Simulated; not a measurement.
Molecular dynamics of TiH$_{3}$O$_{3}$F (part 1 of 2)

The run: molecular dynamics of TiH$_{3}$O$_{3}$F. Method and program: RHF/def2-SVP.

It belongs to a series of runs on one base structure; here: dynamics from the last frame of an earlier run. Figures and captions count atoms from 1; the log counts them from 0 in places.

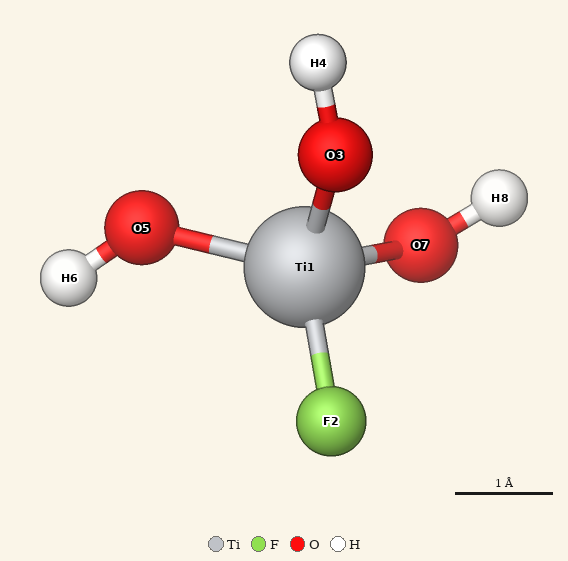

The input geometry (ball-and-stick view, seen at a tilt; atoms are numbered from 1 in the order of the input). Sticks mark near contacts.

Input file:
```yaml
crystal:
  periodic: [false, false, false]
  atoms:
    - { symbol: Ti, position_ang: [-0.10522, -0.067318, 0.116723] }
    - { symbol: F, position_ang: [0.006313, 0.073055, 1.842801] }
    - { symbol: O, position_ang: [1.483217, -0.15073, -0.58316] }
    - { symbol: H, position_ang: [1.977593, -0.033474, -1.457735] }
    - { symbol: O, position_ang: [-0.755323, 1.354257, -0.745771] }
    - { symbol: H, position_ang: [-1.242569, 2.100818, -0.46025] }
    - { symbol: O, position_ang: [-0.922041, -1.636819, -0.167966] }
    - { symbol: H, position_ang: [-0.60384, -2.489431, -0.460008] }
basis:
  gaussian: { orbitals: def2-SVP }
hamiltonian:
  xc: hf
md:
  timestep: 0.25
  n_steps: 150
  ensemble: nve
  temperature: 300.0
  initial_velocities: maxwell_boltzmann
  seed: 510735
```

Hardware: 1 thread of Arm Neoverse V1, 24 GiB of memory available, shared host.

Launched with:
```bash
dft run input.yaml --threads 1 --pin off --max-ram 2048MiB --backend cpu --events-out ev --progress --plain --runs-dir out
```

What the program printed:
```
Engine: dft, aarch64-unknown-linux-gnu
Functional definition: HF
  exchange = exact_x
  correlation = 0
1121 factors; integrals over basis functions are off by at most 2.9e-4 eV
mean field evaluation 1: about -31936.1027 eV, gradient 7.4e1 eV
mean field evaluation 2: about -31936.2029 eV, gradient 7.4e1 eV
mean field evaluation 4: about -31946.2421 eV, gradient 6.1e0 eV
mean field evaluation 8: about -31946.3684 eV, gradient 2.5e-1 eV
mean field -31946.36866437 eV, -1174.0073943893 hartree, gradient 7.0e-5 eV, S^2 0.000000; 0 other end points of the search recorded, 0 dependent functions left out
the calculation of the forces begins
reference -31946.36866437 eV, -1174.0073943893 hartree; 29, 29 occupied and 73, 73 virtual orbitals, 1121 factors
md step     0: t =     0.00 fs  T =   300.0 K  F+E_penalty+E_count = -31946.36866437 eV  E_kin = 0.232668 eV  conserved = -31946.13599638 eV  (39 SCF iters)
these checks for a lower state are left out or cut short: starts, cluster_reference, orbital_swaps, neighbouring_geometries, increment
1121 factors; integrals over basis functions are off by at most 2.9e-4 eV
mean field evaluation 16: about -31946.3702 eV, gradient 1.5e-3 eV
mean field -31946.37018562 eV, -1174.0074502942 hartree, gradient 1.4e-5 eV, S^2 0.000000; 0 other end points of the search recorded, 0 dependent functions left out
the calculation of the forces begins
reference -31946.37018562 eV, -1174.0074502942 hartree; 29, 29 occupied and 73, 73 virtual orbitals, 1121 factors
md step     1: t =     0.25 fs  T =   302.0 K  F+E_penalty+E_count = -31946.37018562 eV  E_kin = 0.234193 eV  conserved = -31946.13599218 eV  (43 SCF iters)
[... from here on the SCF iterations and repeated set-up lines of each step are left out, up to the last step ...]
md step     2: t =     0.50 fs  T =   312.3 K  F+E_penalty+E_count = -31946.37820222 eV  E_kin = 0.242170 eV  conserved = -31946.13603182 eV  (43 SCF iters)
md step     3: t =     0.75 fs  T =   330.1 K  F+E_penalty+E_count = -31946.39209269 eV  E_kin = 0.255976 eV  conserved = -31946.13611719 eV  (42 SCF iters)
md step     4: t =     1.00 fs  T =   353.6 K  F+E_penalty+E_count = -31946.41051874 eV  E_kin = 0.274272 eV  conserved = -31946.13624700 eV  (42 SCF iters)
md step     5: t =     1.25 fs  T =   380.4 K  F+E_penalty+E_count = -31946.43146013 eV  E_kin = 0.295046 eV  conserved = -31946.13641426 eV  (41 SCF iters)
md step     6: t =     1.50 fs  T =   407.1 K  F+E_penalty+E_count = -31946.45233501 eV  E_kin = 0.315729 eV  conserved = -31946.13660625 eV  (41 SCF iters)
md step     7: t =     1.75 fs  T =   429.9 K  F+E_penalty+E_count = -31946.47022608 eV  E_kin = 0.333425 eV  conserved = -31946.13680079 eV  (42 SCF iters)
md step     8: t =     2.00 fs  T =   445.2 K  F+E_penalty+E_count = -31946.48223988 eV  E_kin = 0.345273 eV  conserved = -31946.13696725 eV  (41 SCF iters)
md step     9: t =     2.25 fs  T =   449.9 K  F+E_penalty+E_count = -31946.48599137 eV  E_kin = 0.348922 eV  conserved = -31946.13706895 eV  (41 SCF iters)
md step    10: t =     2.50 fs  T =   442.4 K  F+E_penalty+E_count = -31946.48016745 eV  E_kin = 0.343097 eV  conserved = -31946.13707028 eV  (41 SCF iters)
md step    11: t =     2.75 fs  T =   423.1 K  F+E_penalty+E_count = -31946.46505457 eV  E_kin = 0.328106 eV  conserved = -31946.13694856 eV  (41 SCF iters)
md step    12: t =     3.00 fs  T =   394.7 K  F+E_penalty+E_count = -31946.44284829 eV  E_kin = 0.306140 eV  conserved = -31946.13670838 eV  (42 SCF iters)
md step    13: t =     3.25 fs  T =   362.5 K  F+E_penalty+E_count = -31946.41753678 eV  E_kin = 0.281145 eV  conserved = -31946.13639143 eV  (41 SCF iters)
md step    14: t =     3.50 fs  T =   332.9 K  F+E_penalty+E_count = -31946.39422171 eV  E_kin = 0.258149 eV  conserved = -31946.13607302 eV  (42 SCF iters)
md step    15: t =     3.75 fs  T =   312.2 K  F+E_penalty+E_count = -31946.37793903 eV  E_kin = 0.242096 eV  conserved = -31946.13584277 eV  (41 SCF iters)
md step    16: t =     4.00 fs  T =   305.0 K  F+E_penalty+E_count = -31946.37229443 eV  E_kin = 0.236524 eV  conserved = -31946.13577017 eV  (43 SCF iters)
md step    17: t =     4.25 fs  T =   312.7 K  F+E_penalty+E_count = -31946.37841324 eV  E_kin = 0.242538 eV  conserved = -31946.13587531 eV  (43 SCF iters)
md step    18: t =     4.50 fs  T =   333.3 K  F+E_penalty+E_count = -31946.39463651 eV  E_kin = 0.258516 eV  conserved = -31946.13612046 eV  (66 SCF iters)
md step    19: t =     4.75 fs  T =   361.9 K  F+E_penalty+E_count = -31946.41708662 eV  E_kin = 0.280658 eV  conserved = -31946.13642816 eV  (42 SCF iters)
md step    20: t =     5.00 fs  T =   392.1 K  F+E_penalty+E_count = -31946.44083938 eV  E_kin = 0.304125 eV  conserved = -31946.13671428 eV  (43 SCF iters)
md step    21: t =     5.25 fs  T =   418.1 K  F+E_penalty+E_count = -31946.46121648 eV  E_kin = 0.324299 eV  conserved = -31946.13691731 eV  (41 SCF iters)
md step    22: t =     5.50 fs  T =   435.5 K  F+E_penalty+E_count = -31946.47475824 eV  E_kin = 0.337747 eV  conserved = -31946.13701131 eV  (41 SCF iters)
md step    23: t =     5.75 fs  T =   441.8 K  F+E_penalty+E_count = -31946.47966982 eV  E_kin = 0.342668 eV  conserved = -31946.13700205 eV  (41 SCF iters)
md step    24: t =     6.00 fs  T =   436.9 K  F+E_penalty+E_count = -31946.47578204 eV  E_kin = 0.338868 eV  conserved = -31946.13691409 eV  (41 SCF iters)
md step    25: t =     6.25 fs  T =   422.2 K  F+E_penalty+E_count = -31946.46420908 eV  E_kin = 0.327432 eV  conserved = -31946.13677746 eV  (42 SCF iters)
md step    26: t =     6.50 fs  T =   400.1 K  F+E_penalty+E_count = -31946.44690113 eV  E_kin = 0.310283 eV  conserved = -31946.13661861 eV  (43 SCF iters)
md step    27: t =     6.75 fs  T =   373.6 K  F+E_penalty+E_count = -31946.42623059 eV  E_kin = 0.289773 eV  conserved = -31946.13645773 eV  (43 SCF iters)
md step    28: t =     7.00 fs  T =   346.0 K  F+E_penalty+E_count = -31946.40466876 eV  E_kin = 0.268361 eV  conserved = -31946.13630802 eV  (43 SCF iters)
md step    29: t =     7.25 fs  T =   320.3 K  F+E_penalty+E_count = -31946.38455852 eV  E_kin = 0.248380 eV  conserved = -31946.13617822 eV  (43 SCF iters)
md step    30: t =     7.50 fs  T =   299.0 K  F+E_penalty+E_count = -31946.36795575 eV  E_kin = 0.231881 eV  conserved = -31946.13607509 eV  (43 SCF iters)
md step    31: t =     7.75 fs  T =   284.3 K  F+E_penalty+E_count = -31946.35650955 eV  E_kin = 0.220506 eV  conserved = -31946.13600404 eV  (43 SCF iters)
md step    32: t =     8.00 fs  T =   277.7 K  F+E_penalty+E_count = -31946.35136309 eV  E_kin = 0.215393 eV  conserved = -31946.13597009 eV  (43 SCF iters)
md step    33: t =     8.25 fs  T =   279.9 K  F+E_penalty+E_count = -31946.35306593 eV  E_kin = 0.217088 eV  conserved = -31946.13597817 eV  (43 SCF iters)
md step    34: t =     8.50 fs  T =   290.7 K  F+E_penalty+E_count = -31946.36149901 eV  E_kin = 0.225467 eV  conserved = -31946.13603153 eV  (43 SCF iters)
md step    35: t =     8.75 fs  T =   309.1 K  F+E_penalty+E_count = -31946.37582614 eV  E_kin = 0.239695 eV  conserved = -31946.13613124 eV  (42 SCF iters)
md step    36: t =     9.00 fs  T =   332.9 K  F+E_penalty+E_count = -31946.39448731 eV  E_kin = 0.258213 eV  conserved = -31946.13627464 eV  (43 SCF iters)
md step    37: t =     9.25 fs  T =   359.5 K  F+E_penalty+E_count = -31946.41525658 eV  E_kin = 0.278804 eV  conserved = -31946.13645301 eV  (43 SCF iters)
md step    38: t =     9.50 fs  T =   385.2 K  F+E_penalty+E_count = -31946.43539324 eV  E_kin = 0.298743 eV  conserved = -31946.13665047 eV  (41 SCF iters)
md step    39: t =     9.75 fs  T =   406.2 K  F+E_penalty+E_count = -31946.45190981 eV  E_kin = 0.315068 eV  conserved = -31946.13684221 eV  (41 SCF iters)
md step    40: t =    10.00 fs  T =   419.0 K  F+E_penalty+E_count = -31946.46197358 eV  E_kin = 0.324978 eV  conserved = -31946.13699508 eV  (42 SCF iters)
md step    41: t =    10.25 fs  T =   420.8 K  F+E_penalty+E_count = -31946.46342673 eV  E_kin = 0.326355 eV  conserved = -31946.13707148 eV  (42 SCF iters)
md step    42: t =    10.50 fs  T =   410.4 K  F+E_penalty+E_count = -31946.45535835 eV  E_kin = 0.318320 eV  conserved = -31946.13703804 eV  (41 SCF iters)
md step    43: t =    10.75 fs  T =   389.0 K  F+E_penalty+E_count = -31946.43859163 eV  E_kin = 0.301713 eV  conserved = -31946.13687871 eV  (41 SCF iters)
md step    44: t =    11.00 fs  T =   360.1 K  F+E_penalty+E_count = -31946.41588844 eV  E_kin = 0.279280 eV  conserved = -31946.13660846 eV  (41 SCF iters)
md step    45: t =    11.25 fs  T =   329.3 K  F+E_penalty+E_count = -31946.39167244 eV  E_kin = 0.255392 eV  conserved = -31946.13628041 eV  (42 SCF iters)
md step    46: t =    11.50 fs  T =   303.3 K  F+E_penalty+E_count = -31946.37118062 eV  E_kin = 0.235203 eV  conserved = -31946.13597763 eV  (42 SCF iters)
md step    47: t =    11.75 fs  T =   288.0 K  F+E_penalty+E_count = -31946.35918005 eV  E_kin = 0.223393 eV  conserved = -31946.13578750 eV  (42 SCF iters)
md step    48: t =    12.00 fs  T =   287.4 K  F+E_penalty+E_count = -31946.35863978 eV  E_kin = 0.222872 eV  conserved = -31946.13576745 eV  (42 SCF iters)
md step    49: t =    12.25 fs  T =   301.6 K  F+E_penalty+E_count = -31946.36986433 eV  E_kin = 0.233944 eV  conserved = -31946.13592016 eV  (42 SCF iters)
md step    50: t =    12.50 fs  T =   327.8 K  F+E_penalty+E_count = -31946.39045087 eV  E_kin = 0.254257 eV  conserved = -31946.13619340 eV  (66 SCF iters)
md step    51: t =    12.75 fs  T =   360.5 K  F+E_penalty+E_count = -31946.41607381 eV  E_kin = 0.279569 eV  conserved = -31946.13650443 eV  (43 SCF iters)
md step    52: t =    13.00 fs  T =   393.2 K  F+E_penalty+E_count = -31946.44174182 eV  E_kin = 0.304969 eV  conserved = -31946.13677319 eV  (42 SCF iters)
md step    53: t =    13.25 fs  T =   420.4 K  F+E_penalty+E_count = -31946.46303076 eV  E_kin = 0.326082 eV  conserved = -31946.13694827 eV  (41 SCF iters)
md step    54: t =    13.50 fs  T =   438.3 K  F+E_penalty+E_count = -31946.47690941 eV  E_kin = 0.339896 eV  conserved = -31946.13701376 eV  (42 SCF iters)
md step    55: t =    13.75 fs  T =   444.9 K  F+E_penalty+E_count = -31946.48203367 eV  E_kin = 0.345052 eV  conserved = -31946.13698188 eV  (42 SCF iters)
md step    56: t =    14.00 fs  T =   440.6 K  F+E_penalty+E_count = -31946.47860437 eV  E_kin = 0.341725 eV  conserved = -31946.13687941 eV  (42 SCF iters)
md step    57: t =    14.25 fs  T =   427.1 K  F+E_penalty+E_count = -31946.46798459 eV  E_kin = 0.331249 eV  conserved = -31946.13673560 eV  (41 SCF iters)
md step    58: t =    14.50 fs  T =   407.0 K  F+E_penalty+E_count = -31946.45225872 eV  E_kin = 0.315684 eV  conserved = -31946.13657503 eV  (43 SCF iters)
md step    59: t =    14.75 fs  T =   383.5 K  F+E_penalty+E_count = -31946.43384534 eV  E_kin = 0.297430 eV  conserved = -31946.13641564 eV  (42 SCF iters)
md step    60: t =    15.00 fs  T =   359.7 K  F+E_penalty+E_count = -31946.41520284 eV  E_kin = 0.278933 eV  conserved = -31946.13626944 eV  (43 SCF iters)
md step    61: t =    15.25 fs  T =   338.4 K  F+E_penalty+E_count = -31946.39862082 eV  E_kin = 0.262476 eV  conserved = -31946.13614512 eV  (43 SCF iters)
md step    62: t =    15.50 fs  T =   322.4 K  F+E_penalty+E_count = -31946.38606878 eV  E_kin = 0.250020 eV  conserved = -31946.13604907 eV  (43 SCF iters)
md step    63: t =    15.75 fs  T =   313.4 K  F+E_penalty+E_count = -31946.37907907 eV  E_kin = 0.243092 eV  conserved = -31946.13598697 eV  (43 SCF iters)
md step    64: t =    16.00 fs  T =   312.9 K  F+E_penalty+E_count = -31946.37864653 eV  E_kin = 0.242683 eV  conserved = -31946.13596401 eV  (43 SCF iters)
md step    65: t =    16.25 fs  T =   321.3 K  F+E_penalty+E_count = -31946.38514143 eV  E_kin = 0.249157 eV  conserved = -31946.13598463 eV  (43 SCF iters)
md step    66: t =    16.50 fs  T =   338.1 K  F+E_penalty+E_count = -31946.39824039 eV  E_kin = 0.262189 eV  conserved = -31946.13605165 eV  (43 SCF iters)
md step    67: t =    16.75 fs  T =   362.0 K  F+E_penalty+E_count = -31946.41688787 eV  E_kin = 0.280723 eV  conserved = -31946.13616509 eV  (43 SCF iters)
md step    68: t =    17.00 fs  T =   390.7 K  F+E_penalty+E_count = -31946.43930645 eV  E_kin = 0.302986 eV  conserved = -31946.13632089 eV  (43 SCF iters)
md step    69: t =    17.25 fs  T =   421.1 K  F+E_penalty+E_count = -31946.46307803 eV  E_kin = 0.326570 eV  conserved = -31946.13650840 eV  (42 SCF iters)
md step    70: t =    17.50 fs  T =   449.5 K  F+E_penalty+E_count = -31946.48532502 eV  E_kin = 0.348615 eV  conserved = -31946.13670953 eV  (42 SCF iters)
md step    71: t =    17.75 fs  T =   472.1 K  F+E_penalty+E_count = -31946.50301258 eV  E_kin = 0.366115 eV  conserved = -31946.13689719 eV  (41 SCF iters)
md step    72: t =    18.00 fs  T =   485.3 K  F+E_penalty+E_count = -31946.51338347 eV  E_kin = 0.376347 eV  conserved = -31946.13703659 eV  (41 SCF iters)
md step    73: t =    18.25 fs  T =   486.6 K  F+E_penalty+E_count = -31946.51449968 eV  E_kin = 0.377409 eV  conserved = -31946.13709022 eV  (42 SCF iters)
md step    74: t =    18.50 fs  T =   475.5 K  F+E_penalty+E_count = -31946.50580892 eV  E_kin = 0.368781 eV  conserved = -31946.13702760 eV  (42 SCF iters)
md step    75: t =    18.75 fs  T =   453.5 K  F+E_penalty+E_count = -31946.48858305 eV  E_kin = 0.351744 eV  conserved = -31946.13683895 eV  (42 SCF iters)
md step    76: t =    19.00 fs  T =   424.8 K  F+E_penalty+E_count = -31946.46602459 eV  E_kin = 0.329477 eV  conserved = -31946.13654801 eV  (42 SCF iters)
md step    77: t =    19.25 fs  T =   395.4 K  F+E_penalty+E_count = -31946.44285801 eV  E_kin = 0.306642 eV  conserved = -31946.13621602 eV  (41 SCF iters)
md step    78: t =    19.50 fs  T =   371.9 K  F+E_penalty+E_count = -31946.42436162 eV  E_kin = 0.288432 eV  conserved = -31946.13592978 eV  (42 SCF iters)
md step    79: t =    19.75 fs  T =   360.1 K  F+E_penalty+E_count = -31946.41503562 eV  E_kin = 0.279263 eV  conserved = -31946.13577249 eV  (42 SCF iters)
md step    80: t =    20.00 fs  T =   363.0 K  F+E_penalty+E_count = -31946.41733980 eV  E_kin = 0.281549 eV  conserved = -31946.13579059 eV  (42 SCF iters)
md step    81: t =    20.25 fs  T =   380.4 K  F+E_penalty+E_count = -31946.43099238 eV  E_kin = 0.295018 eV  conserved = -31946.13597406 eV  (42 SCF iters)
md step    82: t =    20.50 fs  T =   408.6 K  F+E_penalty+E_count = -31946.45311965 eV  E_kin = 0.316858 eV  conserved = -31946.13626193 eV  (67 SCF iters)
md step    83: t =    20.75 fs  T =   441.7 K  F+E_penalty+E_count = -31946.47917167 eV  E_kin = 0.342602 eV  conserved = -31946.13656954 eV  (42 SCF iters)
md step    84: t =    21.00 fs  T =   473.7 K  F+E_penalty+E_count = -31946.50420199 eV  E_kin = 0.367379 eV  conserved = -31946.13682277 eV  (42 SCF iters)
md step    85: t =    21.25 fs  T =   499.1 K  F+E_penalty+E_count = -31946.52402288 eV  E_kin = 0.387045 eV  conserved = -31946.13697784 eV  (42 SCF iters)
md step    86: t =    21.50 fs  T =   514.3 K  F+E_penalty+E_count = -31946.53591702 eV  E_kin = 0.398892 eV  conserved = -31946.13702508 eV  (42 SCF iters)
md step    87: t =    21.75 fs  T =   518.1 K  F+E_penalty+E_count = -31946.53883432 eV  E_kin = 0.401854 eV  conserved = -31946.13697984 eV  (42 SCF iters)
md step    88: t =    22.00 fs  T =   511.0 K  F+E_penalty+E_count = -31946.53319829 eV  E_kin = 0.396329 eV  conserved = -31946.13686914 eV  (43 SCF iters)
md step    89: t =    22.25 fs  T =   494.9 K  F+E_penalty+E_count = -31946.52051540 eV  E_kin = 0.383795 eV  conserved = -31946.13672086 eV  (43 SCF iters)
md step    90: t =    22.50 fs  T =   472.4 K  F+E_penalty+E_count = -31946.50295111 eV  E_kin = 0.366393 eV  conserved = -31946.13655809 eV  (42 SCF iters)
md step    91: t =    22.75 fs  T =   446.9 K  F+E_penalty+E_count = -31946.48296452 eV  E_kin = 0.346567 eV  conserved = -31946.13639777 eV  (43 SCF iters)
md step    92: t =    23.00 fs  T =   421.3 K  F+E_penalty+E_count = -31946.46302914 eV  E_kin = 0.326777 eV  conserved = -31946.13625164 eV  (43 SCF iters)
md step    93: t =    23.25 fs  T =   398.8 K  F+E_penalty+E_count = -31946.44542964 eV  E_kin = 0.309301 eV  conserved = -31946.13612857 eV  (43 SCF iters)
md step    94: t =    23.50 fs  T =   381.8 K  F+E_penalty+E_count = -31946.43210869 eV  E_kin = 0.296073 eV  conserved = -31946.13603532 eV  (43 SCF iters)
md step    95: t =    23.75 fs  T =   372.1 K  F+E_penalty+E_count = -31946.42454570 eV  E_kin = 0.288568 eV  conserved = -31946.13597787 eV  (43 SCF iters)
md step    96: t =    24.00 fs  T =   370.9 K  F+E_penalty+E_count = -31946.42365325 eV  E_kin = 0.287692 eV  conserved = -31946.13596108 eV  (43 SCF iters)
md step    97: t =    24.25 fs  T =   378.7 K  F+E_penalty+E_count = -31946.42969241 eV  E_kin = 0.293703 eV  conserved = -31946.13598964 eV  (43 SCF iters)
md step    98: t =    24.50 fs  T =   394.7 K  F+E_penalty+E_count = -31946.44220758 eV  E_kin = 0.306142 eV  conserved = -31946.13606550 eV  (43 SCF iters)
md step    99: t =    24.75 fs  T =   417.5 K  F+E_penalty+E_count = -31946.45999918 eV  E_kin = 0.323811 eV  conserved = -31946.13618784 eV  (43 SCF iters)
md step   100: t =    25.00 fs  T =   444.6 K  F+E_penalty+E_count = -31946.48114789 eV  E_kin = 0.344796 eV  conserved = -31946.13635146 eV  (43 SCF iters)
md step   101: t =    25.25 fs  T =   472.7 K  F+E_penalty+E_count = -31946.50311400 eV  E_kin = 0.366570 eV  conserved = -31946.13654440 eV  (43 SCF iters)
md step   102: t =    25.50 fs  T =   498.0 K  F+E_penalty+E_count = -31946.52293953 eV  E_kin = 0.386193 eV  conserved = -31946.13674695 eV  (42 SCF iters)
md step   103: t =    25.75 fs  T =   516.6 K  F+E_penalty+E_count = -31946.53757365 eV  E_kin = 0.400643 eV  conserved = -31946.13693084 eV  (42 SCF iters)
md step   104: t =    26.00 fs  T =   525.1 K  F+E_penalty+E_count = -31946.54432696 eV  E_kin = 0.407267 eV  conserved = -31946.13706033 eV  (42 SCF iters)
md step   105: t =    26.25 fs  T =   521.3 K  F+E_penalty+E_count = -31946.54142476 eV  E_kin = 0.404326 eV  conserved = -31946.13709855 eV  (42 SCF iters)
md step   106: t =    26.50 fs  T =   504.9 K  F+E_penalty+E_count = -31946.52856445 eV  E_kin = 0.391548 eV  conserved = -31946.13701658 eV  (42 SCF iters)
md step   107: t =    26.75 fs  T =   477.7 K  F+E_penalty+E_count = -31946.50732075 eV  E_kin = 0.370512 eV  conserved = -31946.13680900 eV  (42 SCF iters)
md step   108: t =    27.00 fs  T =   444.4 K  F+E_penalty+E_count = -31946.48118751 eV  E_kin = 0.344683 eV  conserved = -31946.13650483 eV  (42 SCF iters)
md step   109: t =    27.25 fs  T =   411.2 K  F+E_penalty+E_count = -31946.45509019 eV  E_kin = 0.318920 eV  conserved = -31946.13616991 eV  (41 SCF iters)
md step   110: t =    27.50 fs  T =   384.8 K  F+E_penalty+E_count = -31946.43435118 eV  E_kin = 0.298459 eV  conserved = -31946.13589229 eV  (42 SCF iters)
md step   111: t =    27.75 fs  T =   370.8 K  F+E_penalty+E_count = -31946.42333974 eV  E_kin = 0.287588 eV  conserved = -31946.13575221 eV  (43 SCF iters)
md step   112: t =    28.00 fs  T =   371.9 K  F+E_penalty+E_count = -31946.42425586 eV  E_kin = 0.288466 eV  conserved = -31946.13578969 eV  (43 SCF iters)
md step   113: t =    28.25 fs  T =   387.5 K  F+E_penalty+E_count = -31946.43652513 eV  E_kin = 0.300537 eV  conserved = -31946.13598774 eV  (43 SCF iters)
md step   114: t =    28.50 fs  T =   413.6 K  F+E_penalty+E_count = -31946.45704924 eV  E_kin = 0.320768 eV  conserved = -31946.13628154 eV  (66 SCF iters)
```

The run behind this (8 atoms in its input) took 7.2 min on one thread of Arm Neoverse V1. The machine was shared, and the program was a development build.
